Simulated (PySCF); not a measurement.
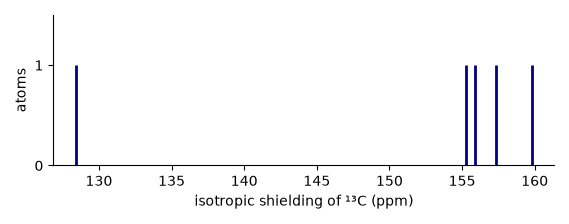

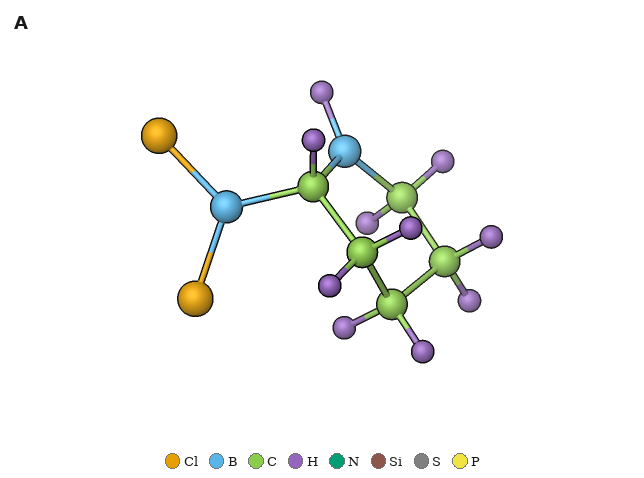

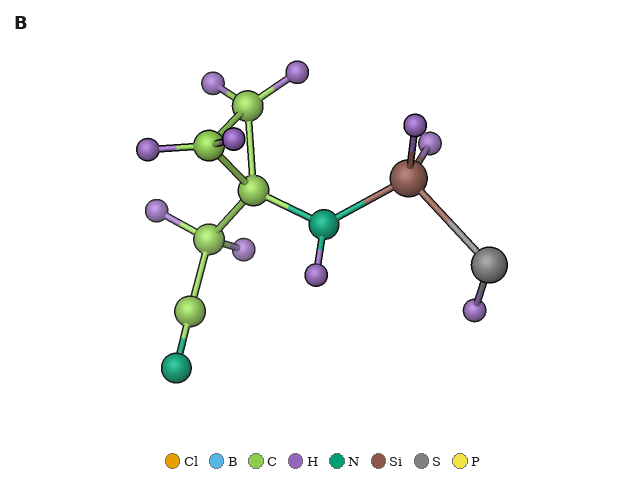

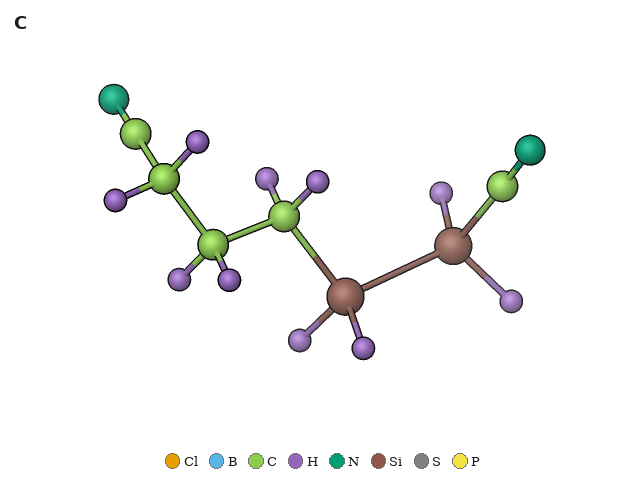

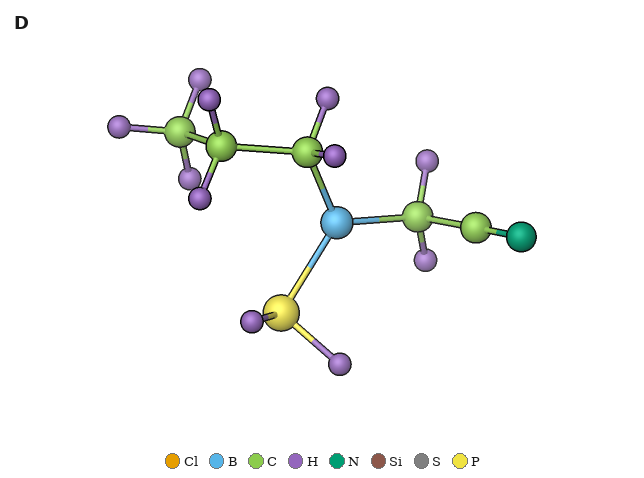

The sticks are computed shieldings of one of the molecules, for one fixed geometry (GFN2-xTB) with near-equal lines merged to their mean. Low shielding means a high chemical shift. Method: GIAO PBE0/pcSseg-1 NMR shielding, non-relativistic, gas phase (PySCF 2.14.0).

### Which molecule gives this pattern?

A, `ClB(Cl)[C@@H]1BCCCC1`. Its 5 C atoms give lines at 128.4, 155.3, 155.9, 157.4, 159.8 ppm.

The geometry is semi-empirical. Around B, P, Si such bond lengths and angles can be off by a tenth of an ångström or more and by several degrees, and values that hang on the shape move with them.

Run times: 4 timed runs behind this (PBE0/pcSseg-1 NMR shielding; inputs of 19 atoms) needed 56 to 86 s of wall time each, on one thread of Arm Neoverse N1. The hosts were shared with other jobs, which can slow a run.
